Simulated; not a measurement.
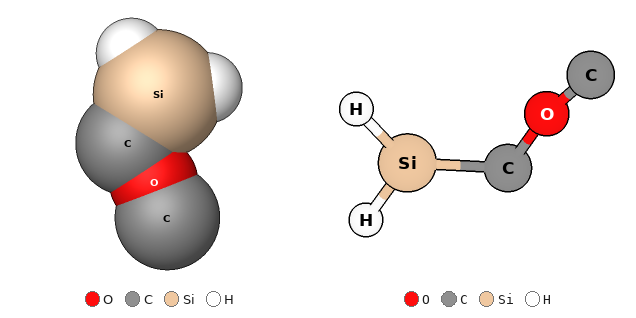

Two views of one molecule.

The geometry was computed by an optimisation with PBE0-D4/def2-TZVP. No frequency run is at hand to confirm it as a minimum.

Description:

It has 6 atoms: 2 carbon, 2 hydrogen, 1 oxygen and 1 silicon (C₂H₂OSi). This geometry has Cs symmetry. All atoms lie on one plane. Coordination, clear cases only: 1 C bent; 1 Si trigonal planar.

The PBE0-D4/def2-TZVP run behind this (6 atoms in its input) took 22 s on 2 threads of Arm Neoverse V1. The host was shared with other jobs. The program was a development build.
